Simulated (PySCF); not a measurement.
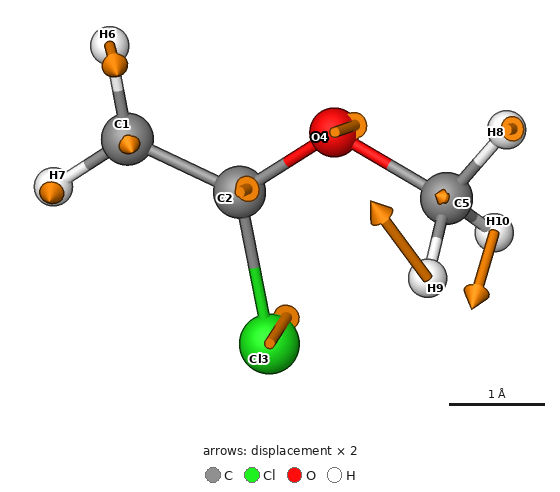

A relaxation of C3H5ClO. The starting structure is drawn; orange arrows show the displacements, magnified 2 times. The two geometries are superimposed by the best rigid fit.

Style: ball-and-stick. Shown at a tilt.

The start comes from GFN2-xTB.

Theory: PBE0-D3(BJ)/def2-SVP geometry optimisation, gas phase in PySCF. 

Q: What happened in the run?

A: The largest move after the best rigid fit is that of H9, 0.59 Å. Largest moves by element: H 0.59 Å, Cl 0.55 Å, O 0.40 Å, C 0.23 Å. Some distances before and after: C1–H6 1.073 → 1.091 Å, C2–Cl3 1.742 → 1.754 Å, C2–O4 1.342 → 1.333 Å, C5–H10 1.093 → 1.101 Å. Among other motions, groups turn about C2–O4 by about 40°. After 8 geometry steps the energy has fallen by 1.44 kcal/mol. Largest force component: 0.67 eV/Å at the start, 0.0094 eV/Å at the end.

The PBE0-D3(BJ)/def2-SVP geometry optimisation behind this (10 atoms in its input) took 25 s (wall time) on one thread (processor not recorded).
